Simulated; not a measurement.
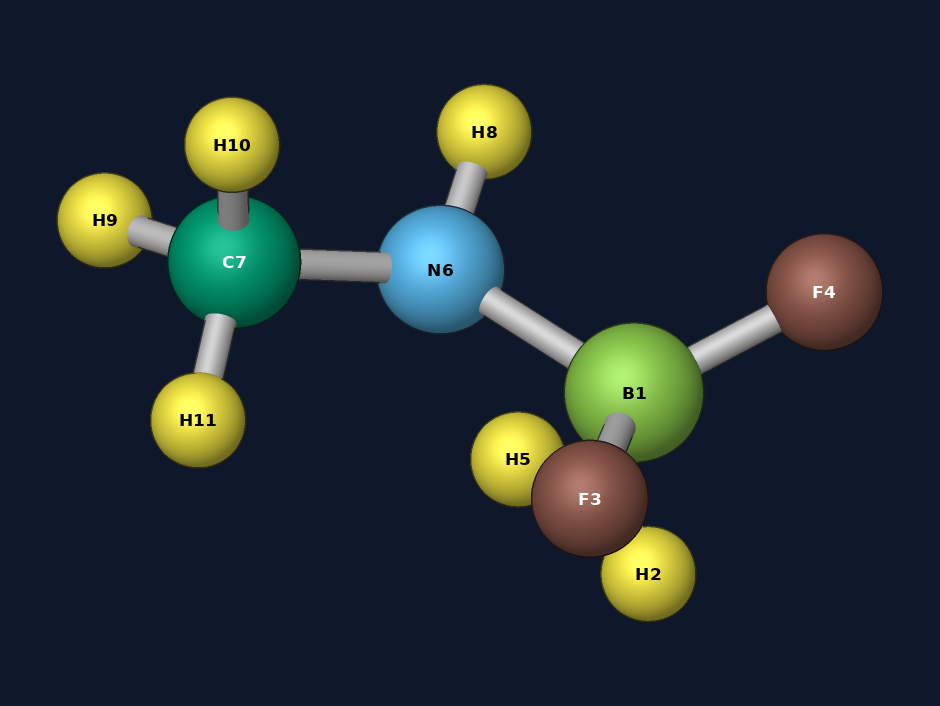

The questions are on Mulliken charges. Geometry: start. Properties computed with RKS PBE0-D4/def2-SVP.

Give the Mulliken charges atom by atom.

| atom | value (e) |
| --- | --- |
| B1 | 0.24 |
| H2 | −0.17 |
| F3 | −0.15 |
| F4 | −0.15 |
| H5 | 0.18 |
| N6 | −0.32 |
| C7 | 0.03 |
| H8 | 0.16 |
| H9 | 0.05 |
| H10 | 0.06 |
| H11 | 0.06 |

Mulliken values depend strongly on the basis set and can even reverse the polarity of a bond.

Timing: the PBE0-D4/def2-SVP run behind this (11 atoms in its input) took 56 s (wall time) on 4 threads of Arm Neoverse V1. The host was shared with other jobs. The program was a development build.
